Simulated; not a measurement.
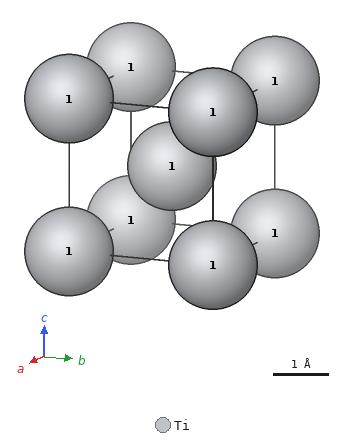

**Figure 1.** The structure (spheres-only view of the cell 2 times as large as that of the calculation, set on its symmetry axes, seen slightly off an axis; atoms are numbered from 1 in the order of the input). An atom can appear more than once, as a periodic image.

Single-point calculation, with input and output: Ti

- system: Ti (Im-3m, 1 atom in the cell)
- method: DFT, LDA, all-electron LAPW

The run did not end well. Figures and captions count atoms from 1; the log counts them from 0 in places.

**The input**
```yaml
crystal:
  lattice:
    - [-1.4451961343, 1.4451961343, 1.4451961343]
    - [1.4451961343, -1.4451961343, 1.4451961343]
    - [1.4451961343, 1.4451961343, -1.4451961343]
  atoms:
    - { symbol: Ti, position: [0.0, 0.0, 0.0] }
  symmetry: { detect: false }
kpoints:
  mp_grid: { grid: [19, 19, 19] }
scf:
  occupations: { method: fermi_dirac, width: 0.08 }
hamiltonian:
  xc: lda
  pseudopotentials: { kind: all_electron, lapw: { basis_error: 0.001 } }
output:
  forces: true
  stress: true
  eigenvalues: true
  populations: true
```

Launch command:
```bash
dft run input.yaml --threads 1 --pin off --max-ram 2048MiB --backend cpu --events-out ev --progress --plain --runs-dir out
```

**Log**
```
Ti: projections on atomic orbitals take those of the free atom 1s2 2s2 2p6 3s2 3p6 3d2 4s2, of charge +0.00 (hamiltonian.pseudopotentials.projection_atoms)
LAPW: plane waves up to 8.793 Å⁻¹, error target 1.0e-3 eV per atom; small_component_spin mean_spin; Ti in spheres of 1.252 Å, 12 of its electrons in bands, Dirac shells [] (how accurate: hamiltonian.pseudopotentials.lapw.basis_error, Limitations)
Engine: dft, aarch64-unknown-linux-gnu
Pseudopotentials: kind: all_electron
Pseudopotential: Ti, LAPW, valence charge 12, lapw/all_electron/scalar/gaussian/Ti, Koelling and Harmon's equation, gaussian nucleus
Functional definition: SPW92
  exchange = slater_x
  correlation = pw_c
Crystal: 1 atoms, lattice volume = 12.074 Å³
Basis set: ecut = 294.56139304104687 eV, 141 PW (Γ), exchange–correlation at level 2
Bands: 10, of which v1, the nominal top of the filled ones, is band 6 counted from 1 (5 counted from 0)
Symmetry: 1 space group operations
k-points: 3430 of 6859 (time reversal used)
Non-local potential: Ti, projectors of the file, none
Initial density: superposition of atomic densities (chi_scale 0.1, normalization cell)
Initial wavefunctions: plane waves of lowest kinetic energy (no species holds an atomic orbital)
Functional: x = slater, c = lda
iter 1 solved again at ethr=2.03e-4 eV; its pass at ethr=1.00e-1 eV (dr2=2.43e-2 eV) is discarded
SCF iter   1: F=—  HF=-23183.585819 eV  |F-HF|=—  |Δ(HF+E_count)|=         —  Δρ=1.87e-2  dr2=2.47e-2  ethr=2.03e-4  ⟨swp⟩=3.0  Hψ=259519  notcnv=0
preconditioner: auto → none  [metal: Δε(μ)=0.015 eV  Ē_g=23.828 eV  σ=0.080 eV  W_gap=0.05  n_scr=0 (ndim 8)  ℏωp=33.8 eV  f_vac=0.000  D(μ)=1.26/eV (n_scr^D=12)]
iter 2 solved again at ethr=1.16e-6 eV; its pass at ethr=2.03e-4 eV (dr2=1.40e-4 eV) is discarded
SCF iter   2: F=—  HF=-23183.508972 eV  |F-HF|=—  |Δ(HF+E_count)|=   7.68e-2  Δρ=1.65e-3  dr2=1.40e-4  ethr=1.16e-6  ⟨swp⟩=2.8  Hψ=189971  notcnv=0
SCF iter   3: F=—  HF=-23183.507557 eV  |F-HF|=—  |Δ(HF+E_count)|=   1.42e-3  Δρ=1.72e-3  dr2=1.93e-4  ethr=1.16e-6  ⟨swp⟩=2.8  Hψ=107271  notcnv=0
```

**Outcome**

- outcome: stopped at the time limit
- space group (tolerance 0.01 Å): Im-3m (229)
- hardware: 1 thread of Arm Neoverse V1, 24 GiB of memory available, shared host
- wall time: 2.2 min
- peak memory: 1.6 GiB

Settings chosen away from the usual ones: crystal.symmetry = {"detect": false}. The run was cut off by its time limit, so the output is incomplete.
